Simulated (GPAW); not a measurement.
# Deformation density of SnAu

SnAu, hexagonal, space group P6₃/mmc (No. 194), with a = 3.738 Å and c = 7.845 Å. Plotted is the density by PBE in GPAW (a 450 eV cutoff and 7 × 7 × 3 k-points) minus the superposed densities of free spherical atoms, in a plane that holds the shortest Au–Sn distance. The cell and the atoms were relaxed with PBE first. Red marks more electrons than in the free atoms, blue fewer; grey discs hide the 0.65 Å about each nucleus in or near the plane. Values under −0.1 e/Å³, found near nuclei, share the last colour.

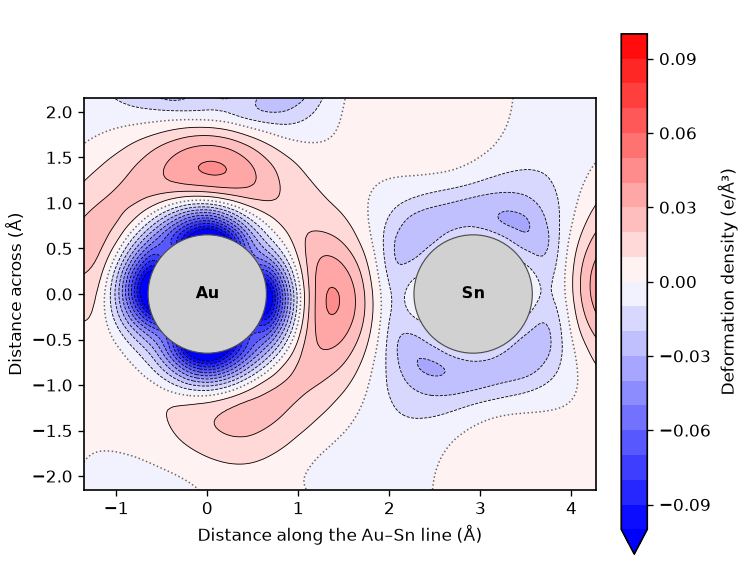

Au and Sn are 2.92 Å apart, and the deformation density between them is highest about halfway, at 0.045 e/Å³. There is no strong ridge between the nuclei, as is usual for metals, whose bonding electrons are spread over the whole crystal. Summed over the region nearest to each atom, the charges are Au −0.04 e and Sn +0.04 e (positive: electrons lost).

Unless a measurement is named, the values are calculated.

The run (GPAW, SCF and density, PBE, SnAu, 4 atoms, k-mesh 7×7×3, cutoff 450 eV) took 16 s on 4 MPI ranks of Arm Neoverse N1, shared host.
